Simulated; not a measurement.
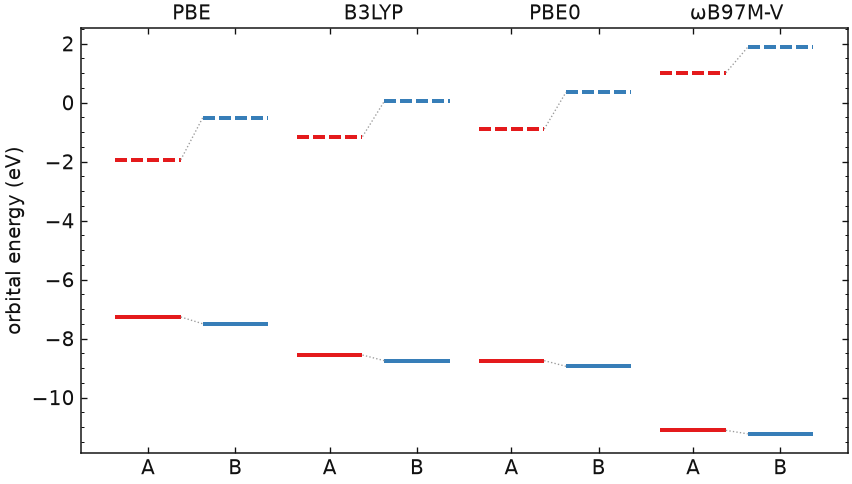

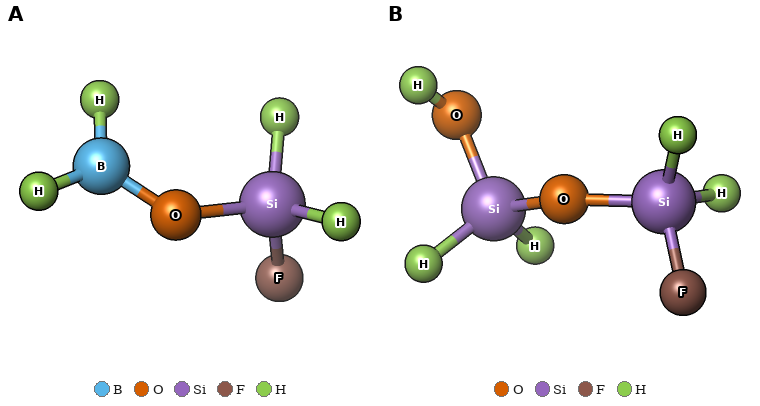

One change: A, BSiH₄OF (SMILES BO[SiH2]F), becomes B, Si₂H₅O₂F (SMILES O[SiH2]O[SiH2]F). BH₂ on O is replaced by SiH₃O (bound through Si). HOMO (solid) and LUMO (dashed) computed in def2-TZVPP at PBE0-D4/def2-TZVP geometries, both minima by their frequencies, gas phase. Empty levels above zero depend strongly on the basis.

What does the change do to HOMO and LUMO?

PBE: the HOMO falls by 0.23 eV, the LUMO rises by 1.42 eV, and the separation goes from 5.33 to 6.98 eV. B3LYP: the HOMO falls by 0.19 eV, the LUMO rises by 1.20 eV, and the separation goes from 7.41 to 8.80 eV. PBE0: the HOMO falls by 0.19 eV, the LUMO rises by 1.25 eV, and the separation goes from 7.85 to 9.30 eV. ωB97M-V: the HOMO falls by 0.12 eV, the LUMO rises by 0.87 eV, and the separation goes from 12.13 to 13.11 eV.

Do the functionals agree on the effect?

They agree on the direction for both levels; the HOMO shift lies between −0.23 and −0.12 eV and the LUMO shift between 0.87 and 1.42 eV, while the separations themselves differ by up to 6.8 eV between functionals.

Known limits of this run: one conformer of each flexible molecule.
